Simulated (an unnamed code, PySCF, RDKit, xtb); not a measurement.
# Which structure has the formula BSnPH6?

Only the formula BSnPH6 is given. Aim: find the structure of lowest free energy at 298.15 K, then its properties.

The funnel: GFN2-xTB relaxations, single points with a density functional, relaxations at r2SCAN-D4/def2-SVP, harmonic vibrations, and a last energy at a higher level. All values are calculated.

6 further runs of the same task are left out: 6 set aside as unsound or not needed.

## (1) Drawing up candidates

All bonding patterns within simple valence rules are listed by program: one Lewis structure each, at most two rings and one unusual centre or charged pair. O–O, O–halogen and N–halogen bonds and N–N–N chains are not drawn. That gives 15 candidates.

c068 P[BH2-][SnH2+]; c069 B[P@H2+][SnH2-]; c145 [BH3-][P@H2+][SnH] (triplet); c380 [P@H3+][BH-]=[SnH2]; c397 [BH2][SnH2][PH2]; c420 [BH3-][SnH+][PH2]; c483 B[P@H][SnH3]; c597 [P@H3+][BH2-][SnH] (triplet); c603 [BH2][SnH-][P@H3+]; c641 [BH2-]1[P@H2+][SnH2]1; c812 [BH3-][P@H2+][SnH]; c832 [P@H3+][BH2-][SnH]; c881 [BH3-][P@H+]=[SnH2]; c940 [BH3-][P@@H+]=[SnH2]; c965 P[BH][SnH3].

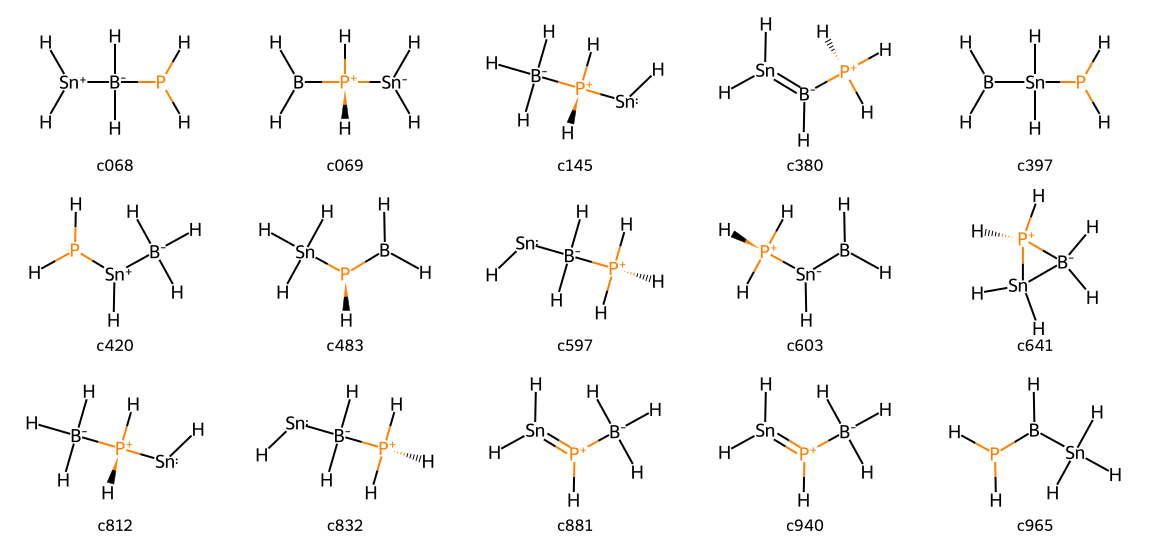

Structural formulas of the candidates.

Candidates are built by distance geometry, with a force field where one applies, in up to four conformers (letters a to d). 15 starts with atoms placed at random are added, to find patterns that the rules miss.

## (2) Search with GFN2-xTB

All 32 starts are relaxed the same way. One of them, c457 (atoms placed at random), in full:

File start.xyz:

```xyz
9
c457
B      0.983790     0.745380     0.785770
P      1.255670     0.895770    -1.687170
Sn    -0.113790    -1.945770    -0.978620
H     -1.166670    -1.100680     0.306890
H      0.575150     0.403240     2.354850
H     -0.236910    -0.648660    -0.051380
H     -0.612370    -0.204870    -1.391300
H     -0.563480     1.350400    -1.688420
H      0.108260     1.871450    -0.643070
```

Run with:

```sh
$ xtb start.xyz --gfn 2 --opt
```

The program printed, shortened:

```text
* xtb version 6.7.1
[...]
          :  # basis functions                  30          :
[...]
          :  # electrons                        18          :
[...]
          :  Hamiltonian                  GFN2-xTB          :
[...]
          :  net charge                          0          :
          :  unpaired electrons                  0          :
[...]
   *** convergence criteria satisfied after 30 iterations ***
[...]
   *** GEOMETRY OPTIMIZATION CONVERGED AFTER 77 ITERATIONS ***
[...]
   *** convergence criteria satisfied after 3 iterations ***
[...]
         ::                     SUMMARY                     ::
         :::::::::::::::::::::::::::::::::::::::::::::::::::::
         :: total energy              -8.930841736327 Eh    ::
         :: gradient norm              0.000298693900 Eh/a0 ::
         :: HOMO-LUMO gap              3.317588612037 eV    ::
         ::.................................................::
         :: SCC energy                -8.987222164422 Eh    ::
         :: -> isotropic ES            0.030532199369 Eh    ::
         :: -> anisotropic ES          0.006634905109 Eh    ::
         :: -> anisotropic XC          0.002948149171 Eh    ::
         :: -> dispersion             -0.006606681668 Eh    ::
         :: repulsion energy           0.056380428095 Eh    ::
         :: add. restraining           0.000000000000 Eh    ::
         :: total charge              -0.000000000000 e     ::
         :::::::::::::::::::::::::::::::::::::::::::::::::::::
[...]
         9        2.0000           -0.3825244             -10.4090 (HOMO)
        10                         -0.2606053              -7.0914 (LUMO)
[...]
     #   Z          covCN         q      C6AA      α(0)
     1   5          3.806     0.180    19.654     7.148
     2  15          3.837    -0.137   166.449    23.176
     3  50          2.213     0.223   438.517    44.144
     4   1          1.076    -0.088     5.118     3.533
     5   1          0.935    -0.111     5.944     3.812
     6   1          0.937    -0.095     5.379     3.626
     7   1          0.891    -0.110     5.929     3.811
     8   1          0.978     0.081     1.959     2.187
     9   1          0.977     0.054     2.261     2.350
[...]
     #   Z sym  total        # sym  WBO       # sym  WBO       # sym  WBO
 ---------------------------------------------------------------------------
     1   5      3.550 --     6      0.928     5      0.925     2      0.803
                             4      0.632     3      0.217
     2  15      3.598 --     9      0.913     8      0.901     3      0.830
                             1      0.803
     3  50      2.432 --     7      0.936     2      0.830     4      0.320
                             1      0.217
     4   1      0.992 --     1      0.632     3      0.320
     5   1      0.988 --     1      0.925
     6   1      0.991 --     1      0.928
     7   1      0.988 --     3      0.936
     8   1      0.993 --     2      0.901
     9   1      0.997 --     2      0.913
 ---------------------------------------------------------------------------
[...]
molecular dipole:
                 x           y           z       tot (Debye)
 q only:        0.361      -0.076      -0.724
   full:        0.953      -0.526      -1.045       3.835
molecular quadrupole (traceless):
[...]
          | TOTAL ENERGY               -8.930841736327 Eh   |
          | GRADIENT NORM               0.000298693900 Eh/α |
          | HOMO-LUMO GAP               3.317588612037 eV   |
           -------------------------------------------------
[...]
```

## (3) What the search left

32 of the 32 relaxations converged; 11 ended on a minimum already found. 21 distinct structures remain:

```csv
label,start,SMILES after,spin,energy (kcal/mol),note
c069a,drawn and random,[BH3-][P@H2+][SnH],singlet,0.0,bonds changed
c420a,drawn,[BH3][SnH][PH2] ‡,singlet,9.7,
c068a,drawn and random,[BH2][PH2][SnH2] ‡,singlet,9.8,bonds changed
c641a,drawn,[BH2][PH2][SnH2] ‡,singlet,11.2,bonds changed
c273,random,[BH3].[PH2][SnH] ‡,singlet,12.3,H-bridged
c499,random,[BH3][H][PH][SnH] ‡,singlet,12.7,H-bridged
c403,random,[BH3].[PH2][SnH] ‡,singlet,14.5,fell apart
c589,random,[BH3].[PH2][SnH] ‡,singlet,15.0,fell apart
c582,random,[BH2-]1[P@H2+][SnH2]1,singlet,19.2,
c832a,drawn,[P@H3+][BH2-][SnH],singlet,29.7,
c483a,drawn,B[P@H][SnH3],singlet,31.0,
c923,random and drawn,[BH2][SnH][PH3] ‡,singlet,31.2,
c940a,drawn,[BH3][PH][SnH2] ‡,singlet,33.4,
c397a,drawn,[BH2][SnH2][PH2],singlet,39.9,
c118,random,[BH2][SnH].[PH3] ‡,singlet,45.5,H-bridged
c965a,drawn,P[BH][SnH3],singlet,47.1,
c145a,drawn,[BH3-][P@H2+][SnH],triplet,53.1,
c380a,drawn,[P@H3+][BH-]=[SnH2],singlet,61.3,
c597a,drawn,[BH2]1[PH3][SnH]1 ‡,triplet,63.8,bonds changed
c374,random,[BH]1[PH2][SnH]1.[H][H] ‡,singlet,66.0,fell apart
c597b,drawn,[P@H3+][BH2-][SnH],triplet,67.7,
```

‡ marks the bonded skeleton alone, with all bonds drawn single: no Lewis structure was assigned that passes a check against the bond lengths.

GFN2-xTB has no spin polarisation, so it can't rank spin states and is rough for open shells.

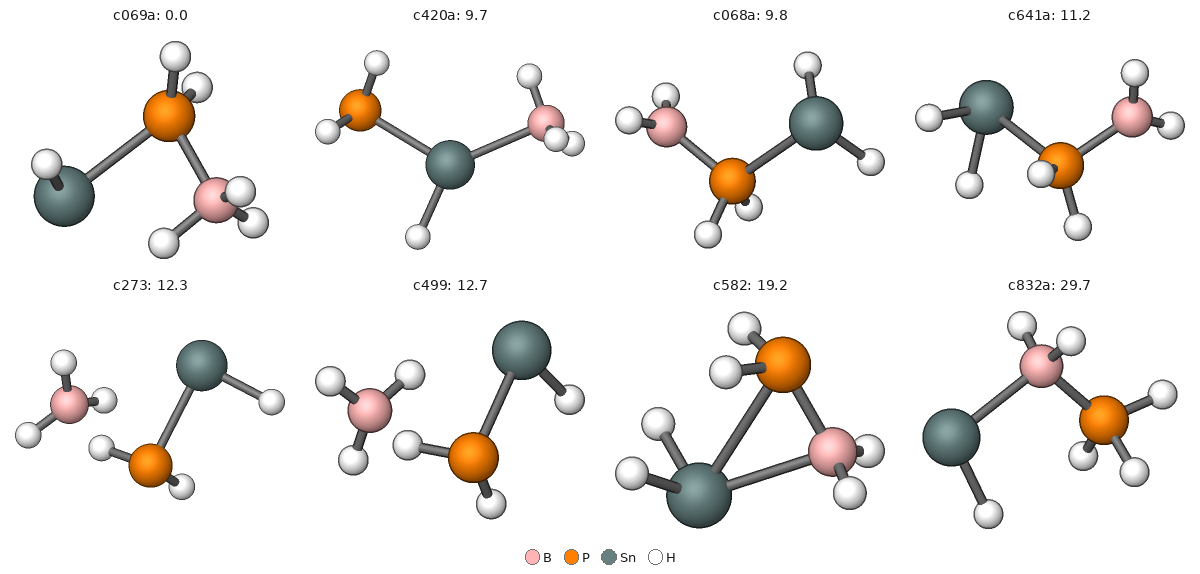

The 8 lowest minima that did not fall apart, with their GFN2-xTB energies in kcal/mol.

## (4) Single points on the low minima

A choice of the minima (the low ones first, few conformers of a pattern, up to a cap) and the lowest that fell apart get a single point at r2SCAN-D4/def2-SVP on the tight-binding geometry, and one at HF/STO-3G for comparison. The lowest singlets are also tried as triplets at the same geometry (label ending in t). The first, c069a:

File input.yaml:

```yaml
crystal:
  periodic: [false, false, false]
  atoms:
    - {symbol: B, position_ang: [-0.232780, -1.117787, 1.072299]}
    - {symbol: P, position_ang: [-0.863951, 0.119063, -0.286909]}
    - {symbol: Sn, position_ang: [-2.095663, 1.114711, 1.660916]}
    - {symbol: H, position_ang: [0.937681, -1.074554, 1.183109]}
    - {symbol: H, position_ang: [-0.740777, -2.172974, 0.917561]}
    - {symbol: H, position_ang: [-1.512201, -0.471103, -1.352448]}
    - {symbol: H, position_ang: [0.095836, 0.768758, -1.027961]}
    - {symbol: H, position_ang: [-0.742932, -0.599251, 2.147061]}
    - {symbol: H, position_ang: [-0.683306, 2.206195, 1.842431]}
basis:
  gaussian:
    orbitals: def2-SVP
hamiltonian:
  xc: {name: r2SCAN}
  dispersion: d4
scf:
  lower_state_search: off
```

Run with:

```sh
$ dft run input.yaml --threads 2 --pin off --max-ram 4350MiB --events-out events.jsonl --progress --plain --runs-dir runs
```

The program printed, shortened:

```text
Warning: RAYON_NUM_THREADS=2 ignored (pool sized by the plan → 2); use --threads N
Functional definition: r2SCAN
  name "r2SCAN"
[...]
1000 factors; their error is unknown
[...]
mean field -15891.15588144 eV, -583.9892072304 hartree, gradient 5.0e-6 eV, S^2 0.000000; 0 other end points of the search recorded, 0 dependent functions left out
reference -15891.15589243 eV, -583.9892076345 hartree; 24, 24 occupied and 64, 64 virtual orbitals, 1000 factors
Total energy: -15891.20692755 eV, -583.9910831404 hartree
Checks for a lower state left out: stability, starts, cluster_reference, orbital_swaps, neighbouring_geometries, increment
```

It took 1.4 s on 2 threads of Arm Neoverse V2, shared host.

Relative energies in kcal/mol, each column from its lowest structure that stays in one piece:

```csv
label,SMILES,spin,GFN2-xTB,HF/STO-3G,r2SCAN-D4/def2-SVP
c069a,[BH3-][P@H2+][SnH],singlet,0.0,0.0,0.0
c582,[BH2-]1[P@H2+][SnH2]1,singlet,19.2,35.8,20.3
c420a,[BH3][SnH][PH2] ‡,singlet,9.7,17.3,22.8
c068a,[BH2][PH2][SnH2] ‡,singlet,9.8,27.9,28.8
c641a,[BH2][PH2][SnH2] ‡,singlet,11.2,28.8,29.6
c499,[BH3][H][PH][SnH] ‡,singlet,12.7,44.5,31.5
c273,[BH3].[PH2][SnH] ‡,singlet,12.3,45.3,35.9
c403,[BH3].[PH2][SnH] ‡,singlet,14.5,42.8,36.7
c582t,[BH2-]1[P@H2+][SnH2]1,triplet,–,–,67.2
c420at,[BH3][SnH][PH2] ‡,triplet,–,–,67.9
c069at,[BH3-][P@H2+][SnH],triplet,–,–,69.9
```

‡ marks the bonded skeleton alone, with all bonds drawn single: no Lewis structure was assigned that passes a check against the bond lengths.

## (5) Refinement at r2SCAN-D4/def2-SVP

3 candidates are relaxed at r2SCAN-D4/def2-SVP (chosen among the lowest in one piece). The first, c069a:

input.yaml, as its differences from that of step 4:

```diff
@@ -15,6 +15,9 @@
     orbitals: def2-SVP
+total_charge: 0
 hamiltonian:
-  xc: {name: r2SCAN}
+  xc: r2scan
   dispersion: d4
 scf:
-  lower_state_search: off
+  lower_state_search: "off"
+relax:
+  f_tol: 0.003
```

Run with:

```sh
$ dft run input.yaml --threads 2 --pin off --max-ram 4350MiB --events-out events.jsonl --progress --plain --runs-dir runs
```

The program printed, shortened:

```text
Warning: RAYON_NUM_THREADS=2 ignored (pool sized by the plan → 2); use --threads N
[...]
Functional definition: r2SCAN
  name "r2SCAN"
[...]
1000 factors; their error is unknown
[...]
mean field -15891.15588142 eV, -583.9892072297 hartree, gradient 5.2e-7 eV, S^2 0.000000; 0 other end points of the search recorded, 0 dependent functions left out
[...]
reference -15891.15589241 eV, -583.9892076337 hartree; 24, 24 occupied and 64, 64 virtual orbitals, 1000 factors
relax step   1: F+E_penalty+E_count = -15891.20691653 eV  Δ(F+E_penalty+E_count) = +0.000e0 eV  max|allowed force component| = 8.642e-1 eV/Å  Δτ_max = 0.0000 Å  (17 SCF iters, accepted)
[...]
relax step   7: F+E_penalty+E_count = -15891.41629218 eV  Δ(F+E_penalty+E_count) = -1.719e-4 eV  max|allowed force component| = 7.444e-3 eV/Å  Δτ_max = 0.0117 Å  (13 SCF iters, accepted)
[...]
Atom 0 at    -0.264224    -1.042006     1.061721 Å, force    -0.001192     0.000042     0.000485 eV/Å
Atom 1 at    -0.866527     0.117344    -0.388449 Å, force    -0.000210    -0.000051     0.000378 eV/Å
Atom 2 at    -2.042015     1.009405     1.732071 Å, force     0.001008     0.000223    -0.000215 eV/Å
Atom 3 at     0.927002    -0.955775     1.262331 Å, force     0.000432     0.000856    -0.000209 eV/Å
Atom 4 at    -0.778978    -2.135877     0.969349 Å, force     0.000292    -0.001197     0.000120 eV/Å
Atom 5 at    -1.561201    -0.542633    -1.425205 Å, force    -0.000568     0.000392     0.000152 eV/Å
Atom 6 at     0.144025     0.829473    -1.069942 Å, force     0.000884    -0.000341    -0.000007 eV/Å
Atom 7 at    -0.804276    -0.537689     2.150576 Å, force     0.000163     0.000397    -0.001044 eV/Å
Atom 8 at    -0.591899     2.030817     1.863608 Å, force    -0.000807    -0.000322     0.000340 eV/Å
Dipole moment:    -0.244335     0.289896    -0.315698 e Å
Checks for a lower state left out: stability, starts, cluster_reference, orbital_swaps, neighbouring_geometries, increment
```

It took 15 s on 2 threads of Arm Neoverse V2, shared host.

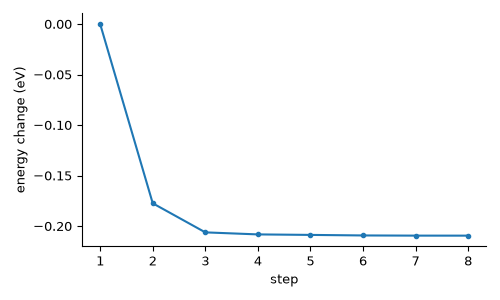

Energy along the run, all evaluated steps.

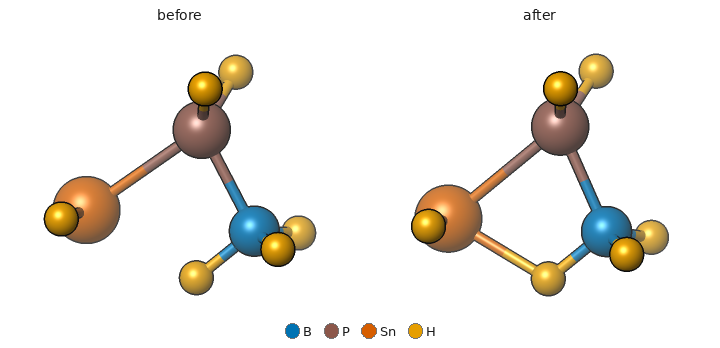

Before and after, at one scale.

After the run. Bond lengths: B1–P2 1.952 Å, P2–Sn3 2.583 Å, B1–H4 1.211 Å, B1–H5 1.212 Å, P2–H6 1.412 Å, P2–H7 1.412 Å, B1–H8 1.316 Å, Sn3–H8 2.025 Å, Sn3–H9 1.779 Å. Some angles: B1–P2–Sn3 74.7°, B1–H8–Sn3 111.9°, B1–P2–H6 114.8°, B1–P2–H7 115.9°, Sn3–P2–H6 122.7°, Sn3–P2–H7 123.2°, P2–B1–H4 112.6°, P2–B1–H5 110.4°, P2–B1–H8 105.1°, P2–Sn3–H8 68.1°.

## (6) The relaxed candidates

```csv
label,spin,r2SCAN-D4/def2-SVP (kcal/mol),"r2SCAN-D4/def2-SVP, relaxed (kcal/mol)",time,note
c069a,singlet,0.0,0.0,15 s,rearranged to [H]1[BH2][PH2][SnH]1 ‡
c582,singlet,20.3,16.0,18 s,
c420a,singlet,22.8,17.6,54 s,rearranged to [PH2][SnH]1[H][BH2]1 ‡
```

‡ marks the bonded skeleton alone, with all bonds drawn single: no Lewis structure was assigned that passes a check against the bond lengths.

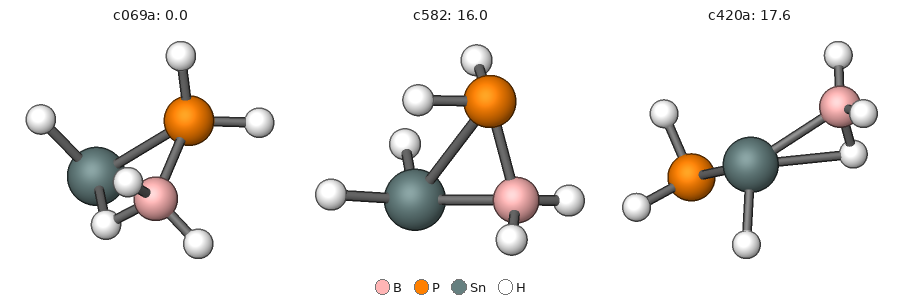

The relaxed structures, with energies at r2SCAN-D4/def2-SVP in kcal/mol.

## (7) Harmonic analysis of the finalists

The lowest few in one piece go on as finalists. Harmonic vibrations at r2SCAN-D4/def2-SVP test each finalist and give the zero-point energy and the thermal terms. The first, c069a:

File input.yaml:

```yaml
crystal:
  periodic: [false, false, false]
  atoms:
    - {symbol: B, position_ang: [-0.264224, -1.042006, 1.061721]}
    - {symbol: P, position_ang: [-0.866527, 0.117344, -0.388449]}
    - {symbol: Sn, position_ang: [-2.042015, 1.009405, 1.732071]}
    - {symbol: H, position_ang: [0.927002, -0.955775, 1.262331]}
    - {symbol: H, position_ang: [-0.778978, -2.135877, 0.969349]}
    - {symbol: H, position_ang: [-1.561201, -0.542633, -1.425205]}
    - {symbol: H, position_ang: [0.144025, 0.829473, -1.069942]}
    - {symbol: H, position_ang: [-0.804276, -0.537689, 2.150576]}
    - {symbol: H, position_ang: [-0.591899, 2.030817, 1.863608]}
basis:
  gaussian:
    orbitals: def2-SVP
hamiltonian:
  xc: {name: r2SCAN}
  dispersion: d4
scf:
  lower_state_search: "off"
phonons: {}
```

Run with:

```sh
$ dft run input.yaml --threads 2 --pin off --max-ram 4350MiB --events-out events.jsonl --progress --plain --runs-dir runs
```

The program printed, shortened:

```text
Warning: RAYON_NUM_THREADS=2 ignored (pool sized by the plan → 2); use --threads N
Functional definition: r2SCAN
  name "r2SCAN"
[...]
1000 factors; their error is unknown
[...]
mean field -15891.36704290 eV, -583.9969672711 hartree, gradient 5.9e-6 eV, S^2 0.000000; 0 other end points of the search recorded, 0 dependent functions left out
[...]
reference -15891.36705374 eV, -583.9969676693 hartree; 24, 24 occupied and 64, 64 virtual orbitals, 1000 factors
[...]
1000 factors; their error is unknown
mean field -15891.36693447 eV, -583.9969632863 hartree, gradient 1.9e-6 eV, S^2 0.000000; 0 other end points of the search recorded, 0 dependent functions left out
[...]
reference -15891.36694531 eV, -583.9969636846 hartree; 24, 24 occupied and 64, 64 virtual orbitals, 1000 factors
[...]
1000 factors; their error is unknown
[...]
Atom 2 at    -2.042015     1.009405     1.732071 Å, force     0.000874     0.000284     0.000064 eV/Å
Atom 3 at     0.927002    -0.955775     1.262331 Å, force     0.000406     0.000919    -0.000172 eV/Å
Atom 4 at    -0.778978    -2.135877     0.969349 Å, force     0.000328    -0.001186     0.000170 eV/Å
Atom 5 at    -1.561201    -0.542633    -1.425205 Å, force    -0.000572     0.000371     0.000145 eV/Å
Atom 6 at     0.144025     0.829473    -1.069942 Å, force     0.000935    -0.000413    -0.000004 eV/Å
Atom 7 at    -0.804276    -0.537689     2.150576 Å, force     0.000155     0.000438    -0.001302 eV/Å
Atom 8 at    -0.591899     2.030817     1.863608 Å, force    -0.000778    -0.000365     0.000323 eV/Å
Dipole moment:    -0.244340     0.289898    -0.315694 e Å
Vibrations: 209.96 263.22 310.03 361.82 502.93 525.03 582.89 599.25 612.09 797.28 810.17 1000.76 1076.93 1086.82 1297.89 1721.87 1861.51 2487.02 2511.25 2516.69 2620.43 cm⁻¹, zero-point energy 1.472675 eV
Checks for a lower state left out: stability, starts, cluster_reference, orbital_swaps, neighbouring_geometries, increment
```

It took 81 s on 2 threads of Arm Neoverse V2, shared host.

## (8) Thermal terms of the finalists

At 298.15 K and 1 atm, ideal gas, rigid rotor and harmonic oscillator:

```csv
label,SMILES,spin,point group,lowest mode (cm⁻¹),zero-point (kcal/mol),G − E (kcal/mol)
c069a,[H]1[BH2][PH2][SnH]1 ‡,singlet,C1,210,34.0,14.8
c582,[BH2-]1[P@H2+][SnH2]1,singlet,Cs,196,32.4,13.4
c420a,[PH2][SnH]1[H][BH2]1 ‡,singlet,C1,85,32.5,12.4
```

Chiral structures get −RT ln 2 for their mirror image.

‡ marks the bonded skeleton alone, with all bonds drawn single: no Lewis structure was assigned that passes a check against the bond lengths.

## (9) Last filter: a higher level

Each finalist gets a single point at CCSD(T)/def2-TZVP.

c069a, CCSD(T)/def2-TZVP:

File input.yaml:

```yaml
crystal:
  periodic: [false, false, false]
  atoms:
    - symbol: B
      position_ang: [-0.264224, -1.042006, 1.061721]
    - symbol: P
      position_ang: [-0.866527, 0.117344, -0.388449]
    - symbol: Sn
      position_ang: [-2.042015, 1.009405, 1.732071]
    - symbol: H
      position_ang: [0.927002, -0.955775, 1.262331]
    - symbol: H
      position_ang: [-0.778978, -2.135877, 0.969349]
    - symbol: H
      position_ang: [-1.561201, -0.542633, -1.425205]
    - symbol: H
      position_ang: [0.144025, 0.829473, -1.069942]
    - symbol: H
      position_ang: [-0.804276, -0.537689, 2.150576]
    - symbol: H
      position_ang: [-0.591899, 2.030817, 1.863608]
basis:
  gaussian: {orbitals: def2-TZVP}
correlation: {method: ccsd_t, frozen_orbitals: {H: 0, P: 5, B: 1, Sn: 4}}
```

Run with:

```sh
$ dft run input.yaml --threads 2 --pin off --max-ram 4350MiB --events-out events.jsonl --progress --plain --runs-dir runs
```

The program printed, shortened:

```text
Warning: RAYON_NUM_THREADS=2 ignored (pool sized by the plan → 2); use --threads N
Functional definition: HF
  name "HF"
[...]
1190 factors; integrals over basis functions are off by at most 1.0e-3 eV
[...]
mean field -15844.01321765 eV, -582.2567462908 hartree, gradient 4.2e-6 eV, S^2 0.000000; 0 other end points of the search recorded, 0 dependent functions left out
10 core orbitals not correlated: weight in the atoms' cores, before any rotation towards them, 1.000 or more for the frozen orbitals, at most 0.000 for the correlated occupied ones
reference -15844.01321765 eV, -582.2567462908 hartree; 14, 14 occupied and 130, 130 virtual orbitals, 1190 factors
second order -16.25684557 eV of doubles, -0.00000000 eV of singles
cycle   1  -16.72505055 eV  change   -4.7e-1 eV  update   1.1e-1
[...]
cycle   9  -17.30751827 eV  change   -1.5e-5 eV  update   3.4e-5
perturbative correction -0.63533040 eV, -0.0233479617 hartree
Total energy: -15861.95606632 eV, -582.9161338174 hartree
```

Wall time 34 s (2 threads of Arm Neoverse V2, shared host); peak memory 1.2 GiB.

(Part 1 of 2 ends here.)
